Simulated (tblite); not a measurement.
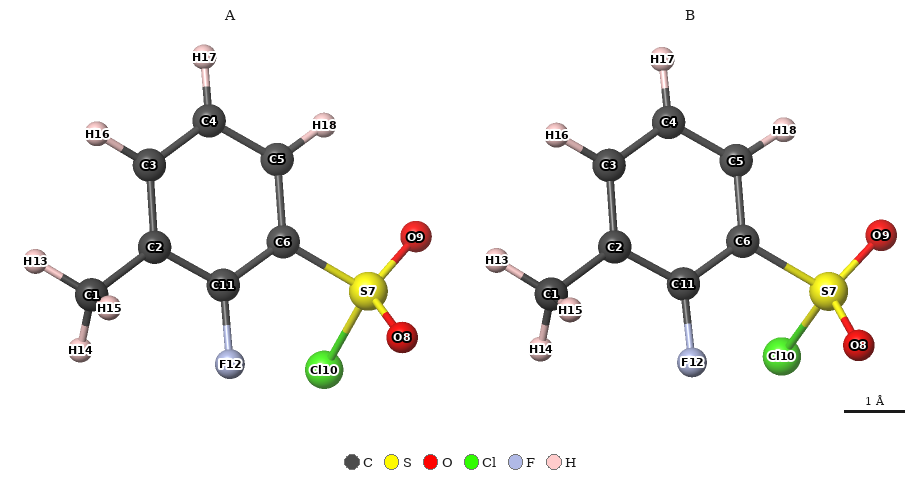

Two geometries of C₇H₆ClFO₂S, drawn at one scale. One is the start of a relaxation, the other its converged end. The picture is a ball-and-stick view, seen at a tilt.

Method: tblite 0.8.0, GFN2-xTB geometry optimisation, gas phase. 

Q: Which of the two is the end point?

A: Structure B is the relaxed one. The largest move after the best rigid fit is that of Cl10, 0.26 Å. Largest moves by element: Cl 0.26 Å, O 0.23 Å, H 0.10 Å, F 0.06 Å, C 0.05 Å, S 0.03 Å. Near-neighbour distances that change, for instance: S7–O8 1.452 → 1.423 Å, C3–H16 1.101 → 1.080 Å, S7–O9 1.447 → 1.427 Å, C1–H13 1.105 → 1.086 Å. Bond angles that change, for instance: C4–C5–H18 119.4° → 122.7°, C6–S7–O8 109.2° → 111.9°, C6–S7–Cl10 103.3° → 100.7°. After 57 geometry steps the energy has fallen by 2.84 kcal/mol. Cost: 0.7 s on 1 thread of Intel(R) Xeon(R) Platinum 8488C (shared host).
